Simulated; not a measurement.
# A series of single points on Nb₂N

System: Nb₂N (slab, 3 atoms in the cell).
Method: DFT PBE+D3(BJ), scalar-relativistic, plane waves, PAW, PAW set soft_1, no spin polarisation.

The 6 runs differ only in the geometry, by a strain of the cell at fixed fractional positions. Against run 3, the strain is εxx = η and εyy = η.

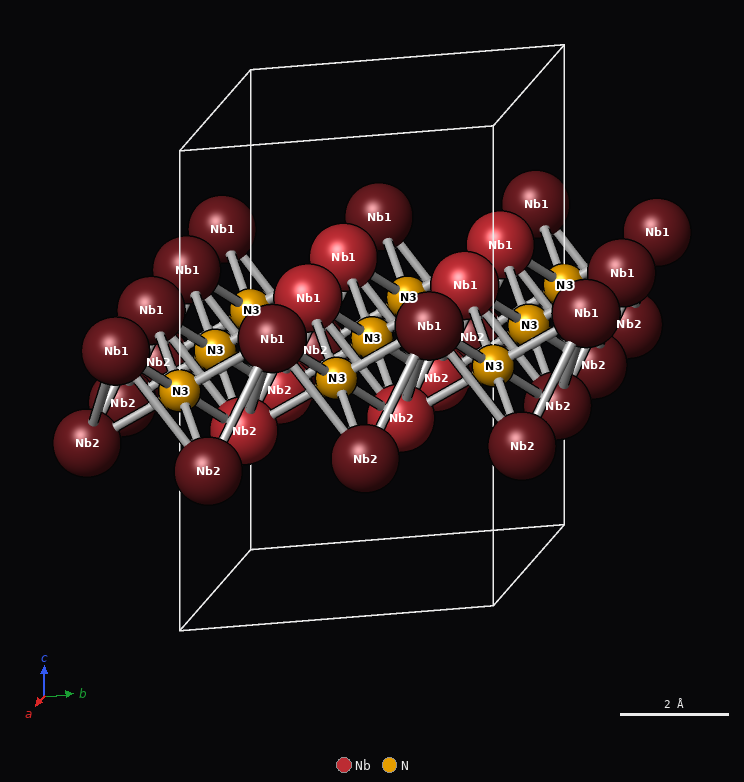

Figure 1. The structure of run 3 (ball-and-stick view of the 2 × 2 repeat of the cell, with the vacuum cut short, seen slightly off an axis; neighbours outside the cell are drawn fainter; atoms are numbered from 1 in the order of the input).

**Input of run 3**
```yaml
crystal:
  lattice:
    - [3.053, 0.0, 0.0]
    - [-1.5265, 2.6439755578, 0.0]
    - [0.0, 0.0, 30.0]
  atoms:
    - { symbol: Nb, position: [0.3333333333, 0.6666666667, 0.5367666667] }
    - { symbol: Nb, position: [0.6666666667, 0.3333333333, 0.4632333333] }
    - { symbol: "N", position: [0.0, 0.0, 0.5] }
  periodic: [true, true, false]
basis:
  ecutwfc: 420
kpoints:
  mp_grid: { grid: [15, 15, 1] }
hamiltonian:
  xc: pbe
  pseudopotentials: { kind: paw, paw: { folder: soft_1 } }
  dispersion: d3bj
scf:
  occupations: { method: gaussian, width: 0.1 }
output:
  forces: true
  stress: true
  eigenvalues: true
```

Command:
```bash
dft run input.yaml --threads 1 --pin off --max-ram 3072MiB --backend cpu --events-out ev --progress --plain --runs-dir out
```

Lattice vectors (Å) and fractional positions of run 3:
```
   3.053000    0.000000    0.000000
  -1.526500    2.643976    0.000000
   0.000000    0.000000   30.000000
Nb  0.333333  0.666667  0.536767
Nb  0.666667  0.333333  0.463233
N   0.000000  0.000000  0.500000
```

Run 4 differs from it as follows:
```diff
-    - [3.053, 0.0, 0.0]
-    - [-1.5265, 2.6439755578, 0.0]
+    - [3.177, 0.0, 0.0]
+    - [-1.5885, 2.7513627078, 0.0]
```

**Results, with one run withheld**

| run | strain parameter η (%) | free energy per atom, from the lowest run given (meV) |
| --- | --- | --- |
| 1 | −4.0943 | 250.07 |
| 2 | −2.0635 | 93.83 |
| 3 | 0.0000 | 0.00 |
| 4 | 4.0616 | ? |
| 5 | 6.1251 | 20.32 |
| 6 | 8.1559 | 99.69 |

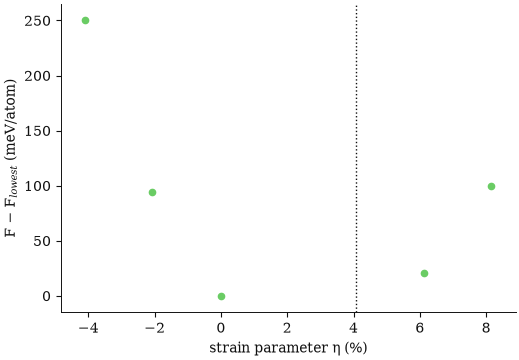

Figure 2. Free energy per atom of the runs given; the dotted line marks run 4.

Fit the runs given and predict run 4.

A cubic polynomial in the coordinate, fitted to the 5 runs given, misses them by at most 0.22 meV per atom. With x = η − 1.6246, it reads F = −34.243 − 11.029 x + 5.859 x² − 0.15793 x³ (meV per atom). At run 4 it gives −28.61 meV per atom, and the run itself gives −28.17. The fit has its minimum at η = 2.6046 %.

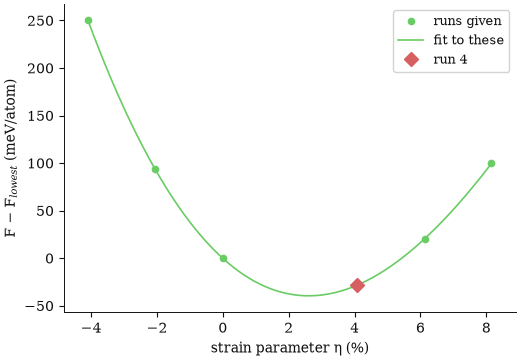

Figure 3. The fit and the withheld run.

**Output, shortened to warnings, some set-up lines, iterations and results (run 4)**
```
Basis set: ecut = 420 eV, 5129 PW (Γ), exchange–correlation on 48×48×432 points (8 copies of the dense FFT grid, shifted against one another)
Symmetry: 12 space group operations
k-points: 27 of 225
Initial density: superposition of atomic densities (neutral atoms: chi_scale 0, normalization atom)
[...]
SCF iter   1: F=—  HF=-9493.792067 eV  |F-HF|=—  |Δ(HF+E_count)|=         —  Δρ=6.54e-2  dr2=2.02e1  ethr=3.10e-3  ⟨swp⟩=11.6  Hψ=4224  notcnv=0
SCF iter   2: F=—  HF=-9489.208856 eV  |F-HF|=—  |Δ(HF+E_count)|=    4.58e0  Δρ=2.12e-2  dr2=7.47e-1  ethr=3.10e-3  ⟨swp⟩=5.3  Hψ=1902  notcnv=0  defer=6
SCF iter   3: F=—  HF=-9489.296032 eV  |F-HF|=—  |Δ(HF+E_count)|=   8.72e-2  Δρ=6.71e-3  dr2=1.59e-1  ethr=2.41e-3  ⟨swp⟩=3.9  Hψ=1435  notcnv=0  defer=1
SCF iter   4: F=—  HF=-9489.251613 eV  |F-HF|=—  |Δ(HF+E_count)|=   4.44e-2  Δρ=2.33e-3  dr2=1.48e-2  ethr=5.14e-4  ⟨swp⟩=3.7  Hψ=1583  notcnv=0  defer=7
SCF iter   5: F=—  HF=-9489.249582 eV  |F-HF|=—  |Δ(HF+E_count)|=   2.03e-3  Δρ=3.72e-4  dr2=4.16e-4  ethr=4.78e-5  ⟨swp⟩=3.4  Hψ=1122  notcnv=0  defer=7
SCF iter   6: F=—  HF=-9489.249755 eV  |F-HF|=—  |Δ(HF+E_count)|=   1.73e-4  Δρ=1.28e-4  dr2=5.39e-5  ethr=1.34e-6  ⟨swp⟩=3.4  Hψ=1108  notcnv=0  defer=7
SCF iter   7: F=—  HF=-9489.249792 eV  |F-HF|=—  |Δ(HF+E_count)|=   3.64e-5  Δρ=4.27e-5  dr2=5.43e-6  ethr=1.74e-7  ⟨swp⟩=3.7  Hψ=1217  notcnv=0  defer=7
SCF iter   8: F=—  HF=-9489.249792 eV  |F-HF|=—  |Δ(HF+E_count)|=   4.06e-7  Δρ=9.92e-6  dr2=4.64e-7  ethr=1.75e-8  ⟨swp⟩=3.9  Hψ=1257  notcnv=0  defer=7
SCF iter   9: F=-9489.249793 eV  HF=-9489.249793 eV  |F-HF|=1.59e-8  |Δ(HF+E_count)|=   5.26e-7  Δρ=3.29e-6  dr2=5.18e-8  ethr=3.23e-10  ⟨swp⟩=15.1  Hψ=4094  notcnv=0
SCF 1 converged in 9 iterations: F = -9489.249793 eV  dr2 = 5.18e-8
SCF converged after 9 iterations
Free energy (F): -9489.249793 eV
Harris-Foulkes:  -9489.249793 eV  (|F-HF|=1.59e-8)
Internal energy: -9489.240305 eV  (E = F + TS)
E sigma→0 (E₀):  -9489.245049 eV
Entropy (-TS):   -0.009488 eV (-3.163 meV/atom)
Fermi energy:    -4.609355 eV
--- Per-component energies (eV) ---
  E_band       = -823.330748
  E_kinetic    = 871.646465
  E_local      = -63324.824361  (includes V_loc(G=0)·N_el)
  E_nonlocal   = 224.085888
  E_hartree    = 31067.001730
  E_xc         = -388.681972
  E_vxc        = -473.750511  (∫ρ·V_xc dr)
  E_paw        = -6291.742422  (= ΣΔE_a)
  E_vpaw       = -254.457399  (= ΣTr[D̂ρ^β])
  E_aug_tail   = 0.000941  (compensation charges beyond the density's cutoff)
  E_ewald      = 28354.198609
  E_disp       = -0.925182  (pairwise vdW)
  E_smearing   = -0.009488  (= −TS)
  E_closure    = -0.000000  (closes the sum)
  Σ components = -9489.249793   (vs F -9489.249793, Δ=0.00e0)
--- Forces (eV/Å), atoms counted from 1 ---
  atom   1  Nb     0.00000000    -0.00000000     0.06237522
  atom   2  Nb     0.00000000     0.00000000    -0.06237522
  atom   3  N     -0.00000000     0.00000000     0.00000000
  max |Σ_I F_I| component: 3.70e-17 eV/Å
--- 2D stress c σ (N/m, compression-positive) ---
       -4.138709       0.000000       0.000000
        0.000000      -4.138709       0.000000
        0.000000       0.000000       0.000000
  P = ½ c Tr σ = -4.1387 N/m
```

Notes: The cell holds an odd number of electrons but the run has no spin polarisation, so it comes out as a metal.

Cost: 6 timed runs behind this (PBE+D3(BJ) single point; inputs of 3 atoms) took 6.9 to 7.8 s of wall time each (median 7.4 s), on one thread of Arm Neoverse V2. The hosts were shared, and the program was a development build.
